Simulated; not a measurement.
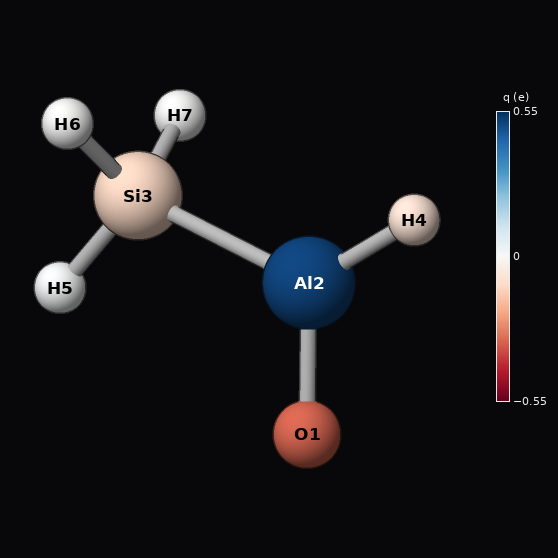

Atoms are coloured by their Mulliken charges. State: neutral, doublet. The geometry was computed by an optimisation with PBE0-D4/def2-TZVP. No frequency run is at hand to confirm it as a minimum. Method: UKS PBE0-D4/def2-TZVP.

List the Mulliken charges.

```csv
atom,value (e)
O1,−0.32
Al2,0.50
Si3,−0.11
H4,−0.07
H5,0.01
H6,0.00
H7,0.00
```

Mulliken values depend strongly on the basis set and can even reverse the polarity of a bond.

The PBE0-D4/def2-TZVP relaxation behind this (7 atoms in its input) took 1.7 min (wall time) on 2 threads of Intel Xeon 6975P-C. The host was shared with other jobs. The program was a development build.
